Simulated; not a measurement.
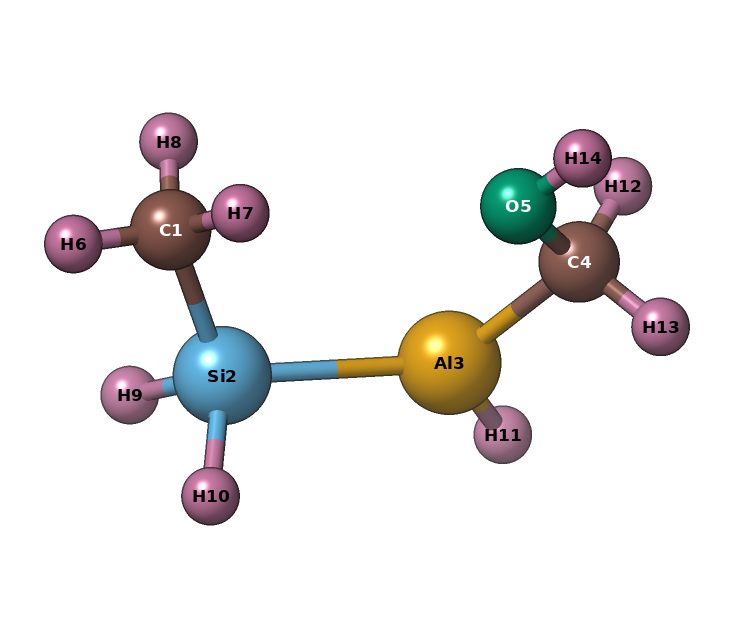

Computed geometry: PBE0-D4/def2-TZVP optimisation. No frequency run is at hand to confirm it as a minimum.

Which atoms are bonded, and how long are the bonds?

```json
{"bond": "C1–Si2", "length (Å)": "1.882"}
{"bond": "C1–H6", "length (Å)": "1.092"}
{"bond": "C1–H7", "length (Å)": "1.091"}
{"bond": "C1–H8", "length (Å)": "1.092"}
{"bond": "Si2–Al3", "length (Å)": "2.456"}
{"bond": "Si2–H9", "length (Å)": "1.495"}
{"bond": "Si2–H10", "length (Å)": "1.498"}
{"bond": "Al3–C4", "length (Å)": "1.978"}
{"bond": "Al3–H11", "length (Å)": "1.596"}
{"bond": "C4–O5", "length (Å)": "1.426"}
{"bond": "C4–H12", "length (Å)": "1.103"}
{"bond": "C4–H13", "length (Å)": "1.103"}
{"bond": "O5–H14", "length (Å)": "0.960"}
```

Timing: the PBE0-D4/def2-TZVP relaxation behind this (14 atoms in its input) took 2.2 min of wall time on 4 threads of Arm Neoverse V1. The host was shared with other jobs. The program was a development build.
